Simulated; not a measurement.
# How the conductance of ZrN/AlN/HfN changes with thickness, part 6 of 7

How fast does the current through ZrN/AlN/HfN fall with each added layer? The lower electrode is ZrN rock salt(111), the upper one HfN rock salt(111); the barrier is AlN wurtzite(0001) (whole bilayers). In the first transport cell, after relaxation, the nearest pair of electrode and barrier is N–Al at 2.63 Å, at a slant, at the lower face and Hf–N at 2.12 Å, along the normal, at the upper one. All share a net of side 3.253 Å, which strains the lower electrode by +0.0 %, the upper one by +1.6 % and the barrier by +3.9 %, against typed lattice constants near PBE's. The first steps treat the bulk electrodes alone.

PBE DFT, plane waves, PAW files (the session's first sound run).

So far, transmission at the Fermi level (a spin, zone mean): step 5 (the open system: T(E)) 1.8e-4; step 6 (conductance, atomic planes in the barrier 4, gap between the electrodes 7.01 Å) 0.0197; step 7 (conductance, 38 atoms) 1.9e-4. Also channels of the lower lead: step 5 1.38; step 7 1.37.

## (8) Conductance, atomic planes in the barrier 12, gap between the electrodes 16.8 Å

Level of this step: PBE DFT, plane waves, PAW files; ballistic transmission by layer matching between semi-infinite leads.

System of this step: ZrN/AlN/HfN. The cell holds 42 atoms: 21 N, 7 Zr, 6 Al and 8 Hf. Its edges and angles: a = 3.253 Å, b = 3.253 Å, c = 67.188 Å, α = 90.0°, β = 90.0°, γ = 120.0°. Regions: left electrode, 15 atoms (8 N and 7 Zr); barrier, 12 atoms (6 N and 6 Al); right electrode, 15 atoms (8 Hf and 7 N). Vacuum lies along c.

Barrier layers are added or taken out in the middle, and the relaxed faces stay.

input.yaml

```yaml
crystal:
  lattice:
    - [3.253, 0.0, 0.0]
    - [-1.6265, 2.8171806385, 0.0]
    - [0.0, 0.0, 67.1884876444]
  atoms:
    - { symbol: "N", position: [0.66666667, 0.33333333, 0.104184515] }
    - { symbol: Zr, position: [0.0, 0.0, 0.1239053642] }
    - { symbol: "N", position: [0.33333333, 0.66666667, 0.1436262134] }
    - { symbol: Zr, position: [0.66666667, 0.33333333, 0.1633470626] }
    - { symbol: "N", position: [0.0, 0.0, 0.1830679117] }
    - { symbol: Zr, position: [0.33333333, 0.66666667, 0.2027887609] }
    - { symbol: "N", position: [0.66666667, 0.33333333, 0.2225096101] }
    - { symbol: Zr, position: [0.0, 0.0, 0.2422304593] }
    - { symbol: "N", position: [0.33333333, 0.66666667, 0.2619513085] }
    - { symbol: Zr, position: [0.66666667, 0.33333333, 0.2816721577] }
    - { symbol: "N", position: [0.0, 0.0, 0.3013930068] }
    - { symbol: Zr, position: [0.33333333, 0.66666667, 0.321113856] }
    - { symbol: "N", position: [0.66666667, 0.33333333, 0.3408347052] }
    - { symbol: Zr, position: [0.0, 0.0, 0.3605555544] }
    - { symbol: "N", position: [0.33333333, 0.66666667, 0.3775933336] }
    - { symbol: "N", position: [0.66666667, 0.33333333, 0.4135985985] }
    - { symbol: Al, position: [0.0, 0.0, 0.4048905797] }
    - { symbol: "N", position: [0.0, 0.0, 0.450444662] }
    - { symbol: Al, position: [0.66666667, 0.33333333, 0.4418392029] }
    - { symbol: "N", position: [0.66666667, 0.33333333, 0.4872162718] }
    - { symbol: Al, position: [0.0, 0.0, 0.4786773656] }
    - { symbol: "N", position: [0.0, 0.0, 0.5233112526] }
    - { symbol: Al, position: [0.66666667, 0.33333333, 0.5147057935] }
    - { symbol: "N", position: [0.66666667, 0.33333333, 0.5600828624] }
    - { symbol: Al, position: [0.0, 0.0, 0.5515439562] }
    - { symbol: "N", position: [0.0, 0.0, 0.5961778431] }
    - { symbol: Al, position: [0.66666667, 0.33333333, 0.588323544] }
    - { symbol: Hf, position: [0.0, 0.0, 0.6276743467] }
    - { symbol: "N", position: [0.33333333, 0.66666667, 0.644304348] }
    - { symbol: Hf, position: [0.66666667, 0.33333333, 0.6636513585] }
    - { symbol: "N", position: [0.0, 0.0, 0.682998369] }
    - { symbol: Hf, position: [0.33333333, 0.66666667, 0.7023453796] }
    - { symbol: "N", position: [0.66666667, 0.33333333, 0.7216923901] }
    - { symbol: Hf, position: [0.0, 0.0, 0.7410394007] }
    - { symbol: "N", position: [0.33333333, 0.66666667, 0.7603864112] }
    - { symbol: Hf, position: [0.66666667, 0.33333333, 0.7797334217] }
    - { symbol: "N", position: [0.0, 0.0, 0.7990804323] }
    - { symbol: Hf, position: [0.33333333, 0.66666667, 0.8184274428] }
    - { symbol: "N", position: [0.66666667, 0.33333333, 0.8377744534] }
    - { symbol: Hf, position: [0.0, 0.0, 0.8571214639] }
    - { symbol: "N", position: [0.33333333, 0.66666667, 0.8764684744] }
    - { symbol: Hf, position: [0.66666667, 0.33333333, 0.895815485] }
kpoints:
  mp_grid: { grid: [12, 12, 1] }
scf:
  occupations: { method: fermi_dirac, width: 0.1 }
  max_iter: 150
hamiltonian:
  xc: pbe
output:
  transmission:
    kmesh: [30, 30]
    e_range: [-0.26, 0.27]
    de: 0.0375
    leads: [[6, 8], [34, 36]]
```

The run is started by

```sh
$ dft run input.yaml --threads 4 --pin off --max-ram 12288MiB --backend cpu --events-out ev --progress --plain --runs-dir out
```

Numbers of over 12 decimals in the logs are rounded to 6 here.

The log of the run:

```text
[...]
Crystal: 42 atoms, lattice volume = 615.735 Å³
Basis set: ecut = 420 eV, 12273 PW (Γ)
Bands: 250, of which v1, the nominal top of the filled ones, is band 208 counted from 1 (207 counted from 0)
Symmetry: 6 space group operations
[...]
k-points: 19 of 144 (time reversal used)
[...]
channels       : 1.353333e0 a spin
[...]
slowest decay  : 0.0570 /Å at (0.3333, 0.3000)
[...]
filled         : 3.2 meV under the level at which it is neutral
    channels       : 1.366667e0 a spin
[...]
slowest decay  : 0.2599 /Å at (0.3333, 0.3333)
  junction   : crystal 0 to crystal 1, 16.12 to 49.93 Å
    transmission   : 1.317399e-5 a spin
[...]
resistance     : 8.9487e1 Ω µm² beyond half of each lead's own
[key lines of the parts left out:]
SCF converged after 14 iterations
Free energy (F): -166406.025194 eV
Fermi energy:    12.491449 eV
```

The job ended after 5.2 min (4 threads of Arm Neoverse V2, shared host; peak memory 4.3 GiB; 20 min of CPU time).

One spin. Transmission, zone mean against energy, zero at the Fermi level:

```tsv
energy (eV)	transmission, zone mean
-0.260	8.5e-6
-0.223	9.6e-6
-0.185	8.5e-6
-0.147	8.5e-6
-0.110	9.4e-6
-0.072	1.1e-5
-0.035	1.2e-5
0.003	1.3e-5
0.040	1.5e-5
0.077	1.7e-5
0.115	1.9e-5
0.152	2.1e-5
0.190	2.4e-5
0.228	2.7e-5
0.265	3.0e-5
```

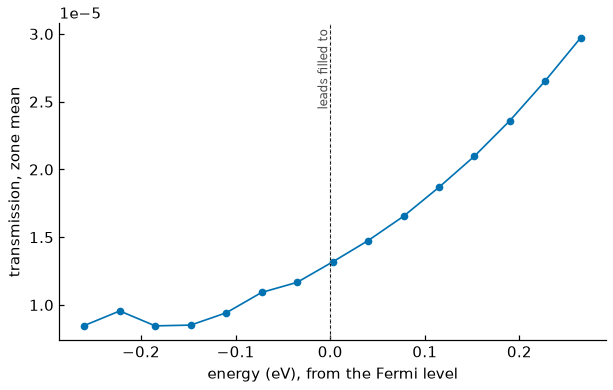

Transmission, zone mean, plotted against energy.

G = 1.1e10 S/m² (1/G = 89.5 Ω µm²), 0.070 times the step before of this kind. The largest error estimate is 48 %, from the leads' potential steps. In the worse lead the potential repeats within 55 meV, which the program flags as too much for a lead, so G carries that doubt.

## (9) Conductance, atomic planes in the barrier 16, gap between the electrodes 21.7 Å

System of this step: ZrN/AlN/HfN. The cell holds 46 atoms: 23 N, 7 Zr, 8 Al and 8 Hf. Its edges and angles: a = 3.253 Å, b = 3.253 Å, c = 72.084 Å, α = 90.0°, β = 90.0°, γ = 120.0°. Regions: left electrode, 15 atoms (8 N and 7 Zr); barrier, 16 atoms (8 N and 8 Al); right electrode, 15 atoms (8 Hf and 7 N). Vacuum lies along c.

Barrier layers are added or taken out in the middle, and the relaxed faces stay.

input.yaml

```yaml
crystal:
  lattice:
    - [3.253, 0.0, 0.0]
    - [-1.6265, 2.8171806385, 0.0]
    - [0.0, 0.0, 72.0842836616]
  atoms:
    - { symbol: "N", position: [0.66666667, 0.33333333, 0.0971085463] }
    - { symbol: Zr, position: [0.0, 0.0, 0.1154900015] }
    - { symbol: "N", position: [0.33333333, 0.66666667, 0.1338714568] }
    - { symbol: Zr, position: [0.66666667, 0.33333333, 0.152252912] }
    - { symbol: "N", position: [0.0, 0.0, 0.1706343672] }
    - { symbol: Zr, position: [0.33333333, 0.66666667, 0.1890158224] }
    - { symbol: "N", position: [0.66666667, 0.33333333, 0.2073972776] }
    - { symbol: Zr, position: [0.0, 0.0, 0.2257787328] }
    - { symbol: "N", position: [0.33333333, 0.66666667, 0.244160188] }
    - { symbol: Zr, position: [0.66666667, 0.33333333, 0.2625416432] }
    - { symbol: "N", position: [0.0, 0.0, 0.2809230985] }
    - { symbol: Zr, position: [0.33333333, 0.66666667, 0.2993045537] }
    - { symbol: "N", position: [0.66666667, 0.33333333, 0.3176860089] }
    - { symbol: Zr, position: [0.0, 0.0, 0.3360674641] }
    - { symbol: "N", position: [0.33333333, 0.66666667, 0.3519480772] }
    - { symbol: "N", position: [0.66666667, 0.33333333, 0.3855079486] }
    - { symbol: Al, position: [0.0, 0.0, 0.3773913582] }
    - { symbol: "N", position: [0.0, 0.0, 0.4198515137] }
    - { symbol: Al, position: [0.66666667, 0.33333333, 0.4118305173] }
    - { symbol: "N", position: [0.66666667, 0.33333333, 0.4541256817] }
    - { symbol: Al, position: [0.0, 0.0, 0.4461667181] }
    - { symbol: "N", position: [0.0, 0.0, 0.4877691758] }
    - { symbol: Al, position: [0.66666667, 0.33333333, 0.4797481793] }
    - { symbol: "N", position: [0.66666667, 0.33333333, 0.5220433438] }
    - { symbol: Al, position: [0.0, 0.0, 0.5140843801] }
    - { symbol: "N", position: [0.0, 0.0, 0.5556868378] }
    - { symbol: Al, position: [0.66666667, 0.33333333, 0.5476658414] }
    - { symbol: "N", position: [0.66666667, 0.33333333, 0.5899610058] }
    - { symbol: Al, position: [0.0, 0.0, 0.5820020422] }
    - { symbol: "N", position: [0.0, 0.0, 0.6236044999] }
    - { symbol: Al, position: [0.66666667, 0.33333333, 0.6162836464] }
    - { symbol: Hf, position: [0.0, 0.0, 0.6529618346] }
    - { symbol: "N", position: [0.33333333, 0.66666667, 0.668462365] }
    - { symbol: Hf, position: [0.66666667, 0.33333333, 0.6864953719] }
    - { symbol: "N", position: [0.0, 0.0, 0.7045283787] }
    - { symbol: Hf, position: [0.33333333, 0.66666667, 0.7225613855] }
    - { symbol: "N", position: [0.66666667, 0.33333333, 0.7405943923] }
    - { symbol: Hf, position: [0.0, 0.0, 0.7586273991] }
    - { symbol: "N", position: [0.33333333, 0.66666667, 0.7766604059] }
    - { symbol: Hf, position: [0.66666667, 0.33333333, 0.7946934128] }
    - { symbol: "N", position: [0.0, 0.0, 0.8127264196] }
    - { symbol: Hf, position: [0.33333333, 0.66666667, 0.8307594264] }
    - { symbol: "N", position: [0.66666667, 0.33333333, 0.8487924332] }
    - { symbol: Hf, position: [0.0, 0.0, 0.86682544] }
    - { symbol: "N", position: [0.33333333, 0.66666667, 0.8848584468] }
    - { symbol: Hf, position: [0.66666667, 0.33333333, 0.9028914537] }
kpoints:
  mp_grid: { grid: [12, 12, 1] }
scf:
  occupations: { method: fermi_dirac, width: 0.1 }
  max_iter: 150
hamiltonian:
  xc: pbe
output:
  transmission:
    kmesh: [30, 30]
    e_range: [-0.26, 0.27]
    de: 0.0375
    leads: [[6, 8], [38, 40]]
```

The log of the run:

```text
[...]
Crystal: 46 atoms, lattice volume = 660.601 Å³
Basis set: ecut = 420 eV, 13165 PW (Γ)
Bands: 262, of which v1, the nominal top of the filled ones, is band 216 counted from 1 (215 counted from 0)
Symmetry: 6 space group operations
[...]
k-points: 19 of 144 (time reversal used)
[...]
crystal 1  : Hf1N1, at the sites [38, 40], period 2.5998 Å, over 18.20 Å; its Hamiltonian steps by up to 15.0 meV
[...]
filled         : 2.6 meV under the level at which it is neutral
    channels       : 1.366667e0 a spin
[...]
slowest decay  : 0.2597 /Å at (0.3333, 0.3333)
  junction   : crystal 0 to crystal 1, 16.12 to 54.55 Å
    transmission   : 2.833872e-7 a spin
[...]
resistance     : 4.1847e3 Ω µm² beyond half of each lead's own
[key lines of the parts left out:]
SCF converged after 15 iterations
Free energy (F): -168254.328185 eV
Fermi energy:    12.198603 eV
```

It took 6.6 min on 4 threads; peak memory 4.8 GiB.

One spin. The transmission, zone mean by energy, zero at the Fermi level:

```tsv
energy (eV)	transmission, zone mean
-0.260	3.5e-7
-0.223	3.2e-7
-0.185	2.4e-7
-0.147	1.9e-7
-0.110	2.0e-7
-0.072	2.4e-7
-0.035	2.5e-7
0.003	2.8e-7
0.040	3.2e-7
0.077	3.5e-7
0.115	3.9e-7
0.152	4.4e-7
0.190	5.0e-7
0.228	5.7e-7
0.265	6.4e-7
```

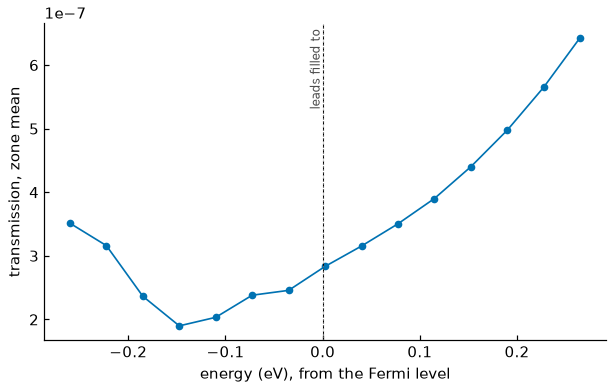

Transmission, zone mean, plotted against energy.

G = 2.4e8 S/m² (1/G = 4185 Ω µm²), 0.021 times the step before of this kind. The largest error estimate is 42 %, from the leads' potential steps. In the worse lead the potential repeats within 55 meV, which the program flags as too much for a lead, so G carries that doubt.

## (10) Comparing the runs

Times are for 4 threads of Arm Neoverse V2, shared host. The runs compared:

```tsv
no.	gap between the electrodes (Å)	junction conductance (S/m²)	resistance-area product beyond the leads (Ω um²)	time	memory (GiB)
1	7.01	1.67e13	0.05911	3.9 min	3.5
2	11.91	1.60e11	6.261	4.3 min	3.9
3	16.8	1.12e10	89.49	5.2 min	4.3
4	21.7	2.39e8	4185	6.6 min	4.8
```

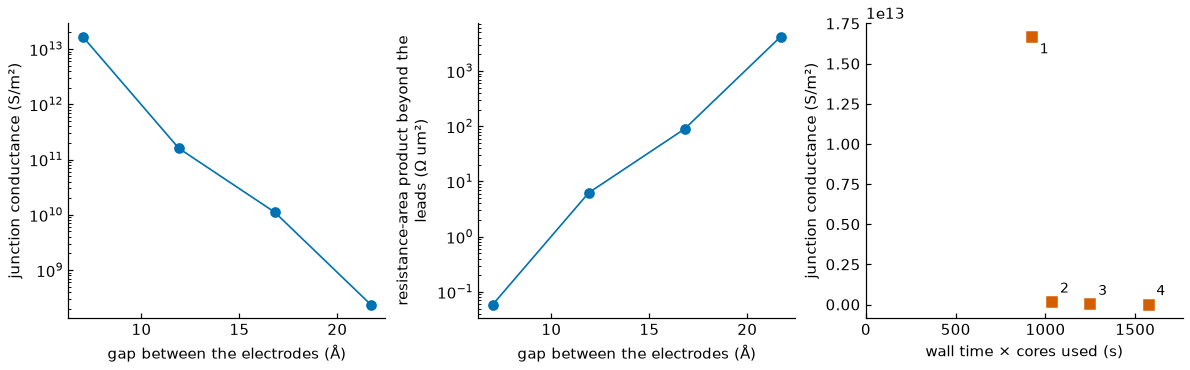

The series as plots; the last panel sets the first result against cost, with the runs numbered as in the table.

The runs together. Table of transmission, zone mean by energy, zero at the Fermi level:

```tsv
energy (eV)	7.01	11.91	16.8	21.7
-0.260	0.0113	1.7e-4	8.5e-6	3.5e-7
-0.223	0.0134	2.0e-4	9.6e-6	3.2e-7
-0.185	0.0132	1.7e-4	8.5e-6	2.4e-7
-0.147	0.0142	1.7e-4	8.5e-6	1.9e-7
-0.110	0.0154	1.8e-4	9.4e-6	2.0e-7
-0.072	0.0177	2.0e-4	1.1e-5	2.4e-7
-0.035	0.0181	1.8e-4	1.2e-5	2.5e-7
0.003	0.0197	1.9e-4	1.3e-5	2.8e-7
0.040	0.0212	1.9e-4	1.5e-5	3.2e-7
0.077	0.0231	2.0e-4	1.7e-5	3.5e-7
0.115	0.0253	2.2e-4	1.9e-5	3.9e-7
0.152	0.0276	2.2e-4	2.1e-5	4.4e-7
0.190	0.0304	2.2e-4	2.4e-5	5.0e-7
0.228	0.0335	2.3e-4	2.7e-5	5.7e-7
0.265	0.0370	2.3e-4	3.0e-5	6.4e-7
```

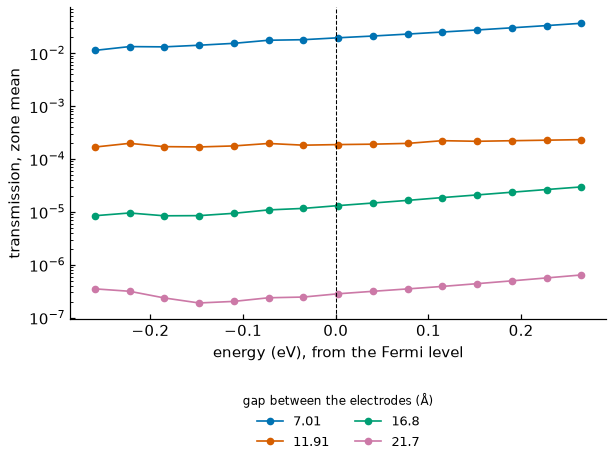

Transmission, zone mean, plotted against energy.

## (11) Fit against thickness

This step: Fit of the logarithm of the conductance against the barrier's thickness, from PBE DFT, plane waves, PAW files.

No new run: the logarithm is fitted against the thickness.

Numbers from this step:

* decay constant of the conductance: 0.74 Å⁻¹
* r.m.s. misfit of ln G: 0.41

From the end points alone, β = ln(1.67e+13 / 2.39e+08) / 14.69 Å = 11.15 / 14.69 Å = 0.76 Å⁻¹. One end point carries an error estimate of 42 %; a factor of 1.4 on it would move β by 0.02 Å⁻¹.

(Continued in part 7 of 7.)

[Logs are printed without paths, hosts, clocks, repeated set-up lines and the standing remarks that a program may print on its own settings, such as how far it seeks lower states.]

[Hosts, paths, dates, database ids (printed as entryN), source tags and the programs' standing remarks are cut or masked in the printed files.]
